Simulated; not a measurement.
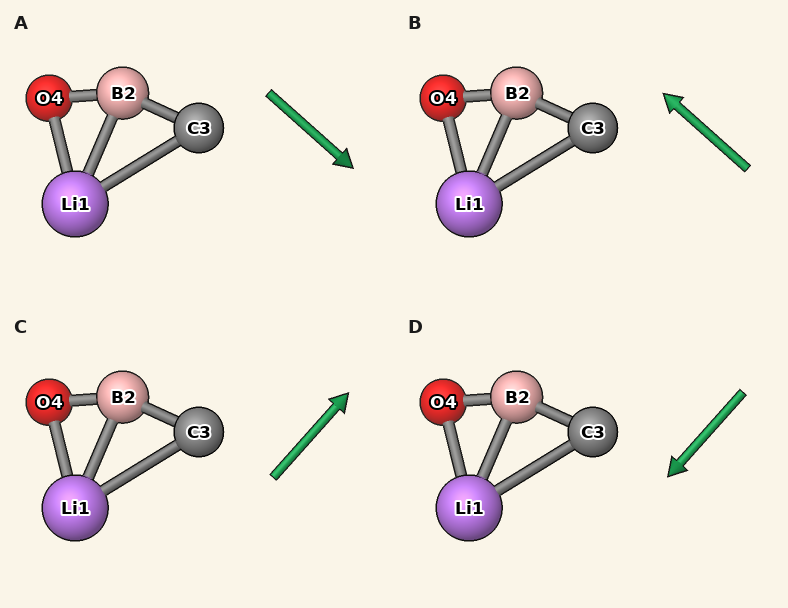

The same molecule four times, each with an arrow. Computed geometry: PBE-D4/def2-SVP optimisation. No frequency run is at hand to confirm it as a minimum. Method: RKS PBE-D4/def2-SVP.

> Which arrow points along the dipole moment, from the negative to the positive end?

D. The dipole moment is 5.52 D; it points from the side of C3 to the side of Li1 (the outermost atoms at the two ends).

The run behind this (4 atoms in its input) needed 13 s (wall time) on 2 threads of Arm Neoverse V1. The host was shared with other jobs. The program was a development build.
